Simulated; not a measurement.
## Single-point calculation, with input and output: CaSe

CaSe (Pm-3m, 2 atoms in the cell), set up with DFT, PBE, plane waves, PAW.

The structure was built on a prototype by a generator. The geometry comes from this level: r2SCAN. Figures and captions count atoms from 1; the log counts them from 0 in places.

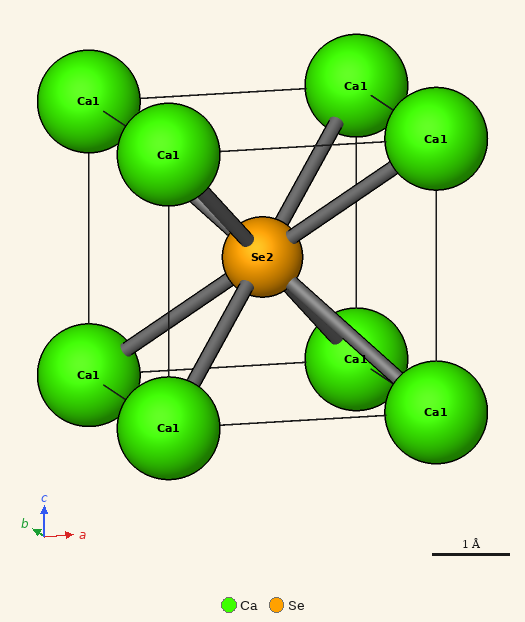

The input geometry (ball-and-stick view of the cell of the calculation, seen slightly off an axis; atoms are numbered from 1 in the order of the input).

Input file:
```yaml
crystal:
  lattice:
    - [3.6347849122, 0.0, 0.0]
    - [0.0, 3.6347849122, 0.0]
    - [0.0, 0.0, 3.6347849122]
  atoms:
    - { symbol: Ca, position: [0.0, 0.0, 0.0] }
    - { symbol: Se, position: [0.5, 0.5, 0.5] }
kpoints:
  mp_grid: { grid: [6, 6, 6] }
hamiltonian:
  xc: pbe
scf:
  occupations: { method: fixed }
  n_extra_bands: 5000
output:
  forces: true
  stress: true
  eigenvalues: true
```

Command:
```bash
dft run input.yaml --threads 4 --pin off --max-ram 3686MiB --backend cpu --events-out ev --progress --plain --runs-dir out
```

Output:
```
Error: inconsistent input (scf.n_extra_bands, basis.ecutwfc, kpoints): n_bands = 5013 exceeds the smallest per-k basis n_pw = 916 (k-point 3, counted from 0 among those solved) — raise basis.ecutwfc or lower scf.n_extra_bands
```

What the run reported:

- outcome: refused by the program
- space group (tolerance 0.01 Å): Pm-3m (221)
- hardware: 4 CPU threads, shared host

Some settings of this run were drawn to be unusual or wrong. The program refused the input: “inconsistent input (scf.n_extra_bands, basis.ecutwfc, kpoints): n_bands = 5013 exceeds the smallest per-k basis n_pw = 916 (k-point 3, counted from 0 among those solved) — raise basis.ecutwfc or lower scf.n_extra_bands”

Time and hardware: the run behind this (2 atoms in its input) lasted 0.13 s of wall time on 4 threads (processor not recorded). The program was a development build.
